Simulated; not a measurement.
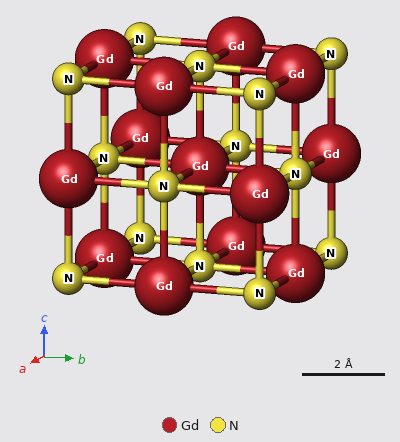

Figure 1. The input geometry (ball-and-stick view of the cell 4 times as large as that of the calculation, set on its symmetry axes, seen slightly off an axis). An atom can appear more than once, as a periodic image.

**Single-point calculation, with input and output: GdN**

The run: single-point calculation of GdN (Fm-3m, 2 atoms in the cell). Method and program: DFT PBE+U, scalar-relativistic, plane waves, PAW, Ueff = 7 eV on Gd f, spin-polarised.

The structure was built on a prototype by a generator; it need not be a known phase. Figures and captions count atoms from 1; the log counts them from 0 in places.

## Input file
```yaml
crystal:
  lattice:
    - [0.0, 2.50780261, 2.50780261]
    - [2.50780261, 0.0, 2.50780261]
    - [2.50780261, 2.50780261, 0.0]
  atoms:
    - { symbol: Gd, position: [0.5, 0.5, 0.5], spin: 7.0 }
    - { symbol: "N", position: [0.0, 0.0, 0.0] }
basis:
  ecutwfc: 420
kpoints:
  mp_grid: { grid: [6, 6, 6] }
hamiltonian:
  xc: pbe
  hubbard: { sites: [{ species: Gd, l: f, u_eff: 7.0 }] }
scf:
  occupations: { method: gaussian, width: 0.1 }
  lower_state_search: "off"
output:
  forces: true
  stress: true
  eigenvalues: true
  populations: true
  hubbard: { sites: [{ species: Gd, l: f }] }
magnetization:
  spin_polarized: true
```

Hardware: 8 threads of Arm Neoverse V2, 24 GiB of memory available, shared host.

Launched with:
```bash
dft run input.yaml --threads 8 --pin off --max-ram 14336MiB --backend cpu --events-out ev --progress --plain --runs-dir out
```

## What the program printed
```
Gd: projections on atomic orbitals take those of the free atom [Kr 4d10] 4f7 5s2 5p6 5d1 6s2, of charge +0.00 (hamiltonian.pseudopotentials.projection_atoms); the dataset's partial waves leave at most 2.5e-4 of an orbital's norm unspanned inside its sphere
N: projections on atomic orbitals take those of the free atom [He] 2s2 2p3, of charge +0.00 (hamiltonian.pseudopotentials.projection_atoms); the dataset's partial waves leave at most 9.3e-9 of an orbital's norm unspanned inside its sphere
Engine: dft, aarch64-unknown-linux-gnu
Pseudopotentials: kind: paw
Pseudopotential: Gd, paw, valence charge 18, recommended cutoff 420 eV (normal), Gd.paw
Pseudopotential: N, paw, valence charge 5, recommended cutoff 420 eV (normal), N.paw
Functional definition: PBE
  parameter kappa = 0.804
  parameter beta = 0.06672455060314922
  exchange = pbe_x(kappa = kappa, mu = beta*pi^2/3)
  correlation = pbe_c(beta = beta)
Crystal: 2 atoms, lattice volume = 31.544 Å³
Basis set: ecut = 420 eV, 609 PW (Γ), exchange–correlation on 48×48×48 points (8 copies of the dense FFT grid, shifted against one another)
Bands: 19, of which v1, the nominal top of the filled ones, is band 12 counted from 1 (11 counted from 0)
Symmetry: 48 space group operations
Space group: Fm-3m (ITA 225), of the structure as read, at distance tolerance 3.2e-5 Å
Magnetic group: BNS 225.116 (UNI 1618), of the structure as read, at distance tolerance 3.2e-5 Å
k-points: 16 of 216
Non-local potential: Gd, projectors of the file, l = 0: 3, l = 1: 2, l = 2: 2, l = 3: 3
Non-local potential: N, projectors of the file, l = 0: 2, l = 1: 2, l = 2: 1
PAW form: soft (Blöchl's): semilocal exchange-correlation on the pseudo side does not see the compensation charge
PAW one-centre angular grid: Gd, 590 points (default); XC on 64 Gauss nodes
PAW one-centre angular grid: N, 110 points (default); XC on 64 Gauss nodes
Initial density: superposition of atomic densities (chi_scale 0.1, normalization cell, long waves kept (reshape's long-wave potential 0.00 eV rms))
Starting moments: Σ|m| = 7 μB on 1 of 2 sites
Initial wavefunctions: pseudopotential atomic-orbital guess
Functional: x = pbe(κ = 0.804, μ = 0.2195149727645171), c = pbe(β = 0.06672455060314922)
SCF iter   1: F=—  HF=-9715.888294 eV  |F-HF|=—  |Δ(HF+E_count)|=         —  Δρ=3.00e-1 (↑2.48e-1 ↓3.00e-1)  dr2=1.19e0  dr2_m=2.17e1  M=7.001 μB ∫|m|=7.445 μB  β_m=1.00  ethr=3.10e-3  ⟨swp⟩=5.1  Hψ=2512  notcnv=0
preconditioner: auto → none  [insulator: Δε(μ)=0.280 eV  Ē_g=14.420 eV  σ=0.100 eV  W_gap=0.95  n_scr=14 (ndim 8)  ℏωp=30.3 eV  f_vac=0.000  D(μ)=0.03/eV (n_scr^D=0)  ε∞_Penn≈5.4]
SCF iter   2: F=—  HF=-9712.018831 eV  |F-HF|=—  |Δ(HF+E_count)|=    3.87e0  Δρ=3.86e-2 (↑2.18e-2 ↓3.86e-2)  dr2=2.68e-1  dr2_m=1.34e-1  M=7.000 μB ∫|m|=7.388 μB  β_m=1.00  ethr=3.10e-3  ⟨swp⟩=2.5  Hψ=1469  notcnv=0  defer=41
preconditioner: auto → Kerker (q_TF=auto, 2.588 Å⁻¹)  [metal: Δε(μ)=0.093 eV  Ē_g=14.340 eV  σ=0.100 eV  W_gap=0.48  n_scr=14 (ndim 8)  ℏωp=30.3 eV  f_vac=0.000  D(μ)=0.34/eV (n_scr^D=0)]
spin=Collinear: Kerker preconditioning applied to the charge; magnetization (m = ρ↑ − ρ↓) channel mixes plain (no charge-response kernel on spin).
SCF iter   3: F=—  HF=-9715.319535 eV  |F-HF|=—  |Δ(HF+E_count)|=    3.30e0  Δρ=1.52e-2 (↑1.52e-2 ↓1.37e-2)  dr2=1.00e-1  dr2_m=2.44e-3  M=7.000 μB ∫|m|=7.319 μB  β_m=1.00  ethr=1.16e-3  ⟨swp⟩=3.0  Hψ=1199  notcnv=0  defer=41
SCF iter   4: F=—  HF=-9717.353015 eV  |F-HF|=—  |Δ(HF+E_count)|=    2.03e0  Δρ=5.27e-3 (↑5.27e-3 ↓3.62e-3)  dr2=1.32e-2  dr2_m=1.89e-3  M=7.000 μB ∫|m|=7.298 μB  β_m=0.30  ethr=4.37e-4  ⟨swp⟩=2.5  Hψ=1278  notcnv=0  defer=40
SCF iter   5: F=—  HF=-9718.279146 eV  |F-HF|=—  |Δ(HF+E_count)|=   9.26e-1  Δρ=3.17e-3 (↑2.74e-3 ↓3.17e-3)  dr2=2.57e-3  dr2_m=1.48e-3  M=7.000 μB ∫|m|=7.295 μB  β_m=1.00  ethr=5.76e-5  ⟨swp⟩=2.8  Hψ=1120  notcnv=0  defer=40
SCF iter   6: F=—  HF=-9718.702294 eV  |F-HF|=—  |Δ(HF+E_count)|=   4.23e-1  Δρ=1.29e-3 (↑9.46e-4 ↓1.29e-3)  dr2=3.59e-4  dr2_m=2.69e-4  M=7.000 μB ∫|m|=7.292 μB  β_m=0.30  ethr=1.12e-5  ⟨swp⟩=2.4  Hψ=1225  notcnv=0  defer=40
SCF iter   7: F=—  HF=-9718.900336 eV  |F-HF|=—  |Δ(HF+E_count)|=   1.98e-1  Δρ=1.27e-3 (↑1.27e-3 ↓1.27e-3)  dr2=2.45e-5  dr2_m=4.49e-4  M=7.000 μB ∫|m|=7.290 μB  β_m=0.30  ethr=1.56e-6  ⟨swp⟩=2.1  Hψ=1094  notcnv=0  defer=40
Mixer restart at iter 7: flushing history
spin-set hold released at iteration 7 (site moments contracting): the magnetisation degrees of freedom join the quasi-Newton model from the next iteration; the mixer history was flushed
SCF iter   8: F=—  HF=-9718.998689 eV  |F-HF|=—  |Δ(HF+E_count)|=   9.84e-2  Δρ=1.36e-3 (↑1.19e-3 ↓1.36e-3)  dr2=2.89e-5  dr2_m=4.61e-4  M=7.000 μB ∫|m|=7.289 μB  β_m=0.65  ethr=1.07e-7  ⟨swp⟩=3.2  Hψ=1442  notcnv=0  defer=39
SCF iter   9: F=—  HF=-9719.097231 eV  |F-HF|=—  |Δ(HF+E_count)|=   9.85e-2  Δρ=1.14e-3 (↑1.14e-3 ↓3.77e-4)  dr2=1.45e-4  dr2_m=1.65e-4  M=7.000 μB ∫|m|=7.286 μB  β_m=0.66  ethr=1.07e-7  ⟨swp⟩=3.0  Hψ=1503  notcnv=0  defer=39
SCF iter  10: F=—  HF=-9719.097186 eV  |F-HF|=—  |Δ(HF+E_count)|=   4.49e-5  Δρ=2.42e-4 (↑2.42e-4 ↓2.29e-4)  dr2=6.23e-6  dr2_m=1.42e-5  M=7.000 μB ∫|m|=7.287 μB  β_m=0.70  ethr=1.07e-7  ⟨swp⟩=2.6  Hψ=1235  notcnv=0  defer=36
SCF iter  11: F=—  HF=-9719.097192 eV  |F-HF|=—  |Δ(HF+E_count)|=   6.19e-6  Δρ=1.58e-4 (↑1.58e-4 ↓5.74e-5)  dr2=6.40e-6  dr2_m=2.60e-6  M=7.000 μB ∫|m|=7.287 μB  β_m=0.76  ethr=2.71e-8  ⟨swp⟩=2.1  Hψ=957  notcnv=0  defer=36
SCF iter  12: F=—  HF=-9719.097192 eV  |F-HF|=—  |Δ(HF+E_count)|=   6.50e-8  Δρ=5.29e-5 (↑5.29e-5 ↓2.67e-5)  dr2=1.03e-6  dr2_m=2.22e-7  M=7.000 μB ∫|m|=7.287 μB  β_m=0.64  ethr=2.71e-8  ⟨swp⟩=2.0  Hψ=744  notcnv=0  defer=36
SCF iter  13: F=-9719.097192 eV  HF=-9719.097192 eV  |F-HF|=2.88e-8  |Δ(HF+E_count)|=   2.99e-7  Δρ=8.47e-6 (↑8.47e-6 ↓6.58e-6)  dr2=6.28e-8  dr2_m=3.88e-9  M=7.000 μB ∫|m|=7.287 μB  ethr=4.35e-10  ⟨swp⟩=6.2  Hψ=2913  notcnv=0
SCF 1 converged in 13 iterations: F = -9719.097192 eV  dr2 = 6.28e-8
  greatest PAW one-centre occupation: 0.999 electrons in one spin orbital (limit 2), on the Gd atom at site 0 (counted from 0), in its partial waves of l = 0
```

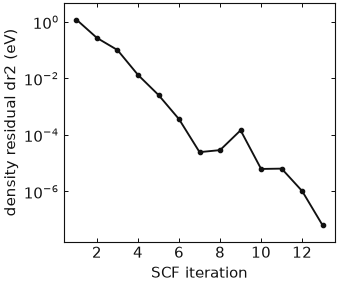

Figure 2. Convergence of the self-consistent field: density residual dr2 against the SCF iteration. The residual comes down, with one marked jump up, by a factor of about 5, at step 9.

```
SCF converged after 13 iterations
Magnetization: 7.0000 μB (15.0000 up, 8.0000 down)
Absolute magnetization: 7.2870 μB (∫|ρ↑−ρ↓|, with the PAW one-centre terms)
Spin contamination: 0.0304 ħ² per cell (⟨S²⟩ above its minimum at these occupations)
Per-site moments (μB) at R_I (Å): [(6.9414761701931305, 1.0344685766250001), (-0.14197617143013536, 1.0344685766250001)]
Free energy (F): -9719.097192 eV
Harris-Foulkes:  -9719.097192 eV  (|F-HF|=2.88e-8)
Internal energy: -9719.097103 eV  (E = F + TS)
E sigma→0 (E₀):  -9719.097147 eV
Entropy (-TS):   -0.000088 eV (-0.044 meV/atom)
Fermi energy:    14.146258 eV
--- Per-component energies (eV) ---
  E_band       = 36.228987
  E_kinetic    = 535.637011
  E_local      = -1919.301763  (includes V_loc(G=0)·N_el)
  E_nonlocal   = 329.250682
  E_hartree    = 783.460576
  E_xc         = -296.120683
  E_vxc        = -332.846309  (∫ρ·V_xc dr)
  E_hubbard    = 0.137747  (on-site DFT+U / exact-exchange correction)
  E_vhub       = -24.312316  (the Hubbard potential's part of the band-sum identity)
  E_paw        = -6573.645061  (= ΣΔE_a)
  E_vpaw       = -119.132879  (= ΣTr[D̂ρ^β])
  E_aug_tail   = 0.000092  (compensation charges beyond the density's cutoff)
  E_ewald      = -2578.515705
  E_smearing   = -0.000088  (= −TS)
  E_closure    = 0.000000  (closes the sum)
  Σ components = -9719.097192   (vs F -9719.097192, Δ=0.00e0)
--- Forces (eV/Å), atoms counted from 1 ---
  atom   1  Gd     0.00000000    -0.00000000     0.00000000
  atom   2  N     -0.00000000     0.00000000    -0.00000000
  max |Σ_I F_I| component: 2.79e-29 eV/Å
--- Stress (GPa, compression-positive) ---
       -0.847200      -0.000000       0.000000
        0.000000      -0.847200      -0.000000
        0.000000      -0.000000      -0.847200
  P = ⅓ Tr σ = -0.8472 GPa (-8.472 kbar)
--- Band table (eV; the first three rows and the last of 32) ---
  k-point 0 ↑: bands = ["-29.7249", "-6.7469", "-6.7469", "-6.7469", "1.3207", "7.0635", "7.0681", "7.0681", "7.0681", "7.2813", "7.2813", "7.2813", "14.3939", "14.3939", "14.3939", "16.6556", "16.6556", "16.6556", "17.3535"]
  k-point 1 ↑: bands = ["-29.7042", "-7.0417", "-6.7690", "-6.7690", "1.7352", "7.0778", "7.0990", "7.1067", "7.1067", "7.2487", "7.2487", "7.2826", "12.8062", "13.4399", "13.4399", "16.9757", "17.3386", "17.3386", "18.8645"]
  k-point 2 ↑: bands = ["-29.6624", "-7.5679", "-6.8128", "-6.8128", "2.5099", "7.1336", "7.1666", "7.1666", "7.2168", "7.2168", "7.2201", "7.2852", "10.8308", "12.2262", "12.2262", "17.9989", "18.8858", "18.8858", "20.7417"]
  k-point 15 ↓: bands = ["-26.5161", "-5.3205", "-5.0062", "-4.9476", "1.9878", "12.3055", "12.9492", "12.9988", "16.3737", "18.9014", "19.3781", "19.4252", "19.4686", "19.5292", "19.5985", "19.8190", "20.6073", "21.6997", "22.8989"]
Occupation matrices written to [file]
--- Löwdin populations: 2 sites ---
  site symbol       q [e]    m [muB]
     0     Gd     17.2662     7.1591
     1      N      5.6955    -0.1610
  spilling = 0.001668 (of n_electrons = 23.000000)
--- Occupation matrices: 1 shell (run DFT+U table (all-electron-ortho-atomic); ε = 4.86e-4) ---
  Gd0 f_4F: site group Oh (m-3m)
  Gd0 f_4F up     Tr n = 6.9928  λ = 0.999 0.999 0.999 0.999 0.999 0.999 0.999  [3× z3 0.33 (T1u 1.00) T1u(1.00) | 4× z(x2-y2) 0.25 (T2u 0.75) T2u(0.75)]
  Gd0 f_4F dn     Tr n = 0.0323  λ = 0.000 0.003 0.003 0.003 0.008 0.008 0.008  [xyz 1.00 (A2u 1.00) A2u(1.00) | 3× z(x2-y2) 0.33 (T2u 1.00) T2u(1.00) | 3× z3 0.33 (T1u 1.00) T1u(1.00)]
  Tr n, λ and their labels are of the run-group-symmetrised matrices; stabiliser: 48 of 96 elements of G0×{1,Θ} (closed), max defect 4.2e-15 at τ = 1.0e-4
```

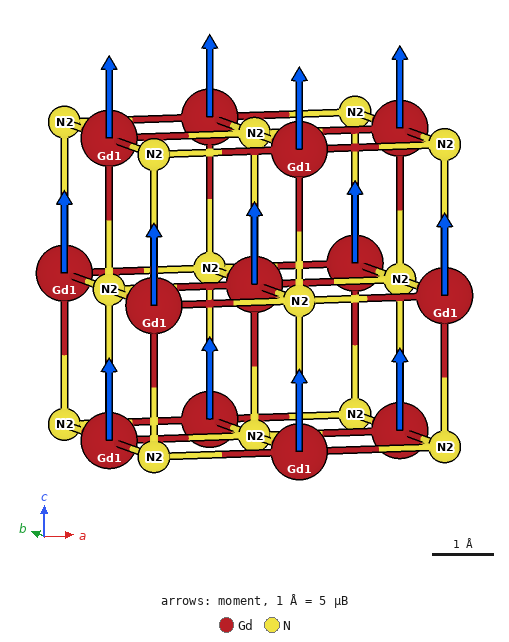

Figure 3. Magnetic moments of the sites as blue arrows (ball-and-stick view of the cell 4 times as large as that of the calculation, set on its symmetry axes, seen slightly off an axis; atoms are numbered from 1 in the order of the input); small moments hardly show. The run is collinear, so the axis drawn is arbitrary. Site moments: Gd1 (6.94 μB); N2 (−0.14 μB). They are counted near the atoms and needn't add up to the moment of the cell.

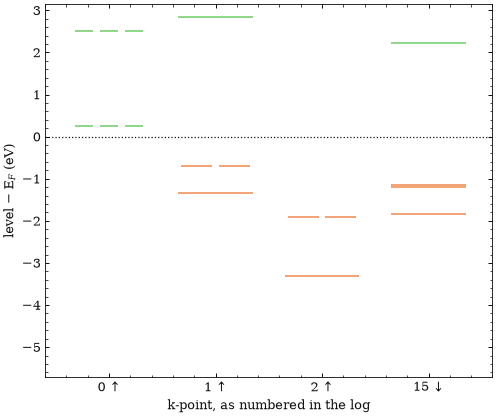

Figure 4. Kohn–Sham levels near the Fermi level (dotted) at the few k-points that the log prints; levels within 0.02 eV of each other stand side by side. The system is metallic on the full mesh.

## Results in brief

```csv
quantity,value
outcome,converged
space group (tolerance 0.01 Å),Fm-3m (225)
electrons treated,23
free energy,−9719.0972 eV
Fermi energy,14.146 eV
gap on the k-point mesh,none (metallic)
net moment of the cell,7.00 μB
integrated absolute moment,7.29 μB
pressure,−0.85 GPa
largest force (length of the vector),under 0.001 eV/Å
wall time,0.67 s (CPU time 3.2 s)
peak memory,0.32 GiB
```

The electronic state found may not be the lowest one. DFT+U on an f shell has many self-consistent states, and spin–orbit coupling is left out here.
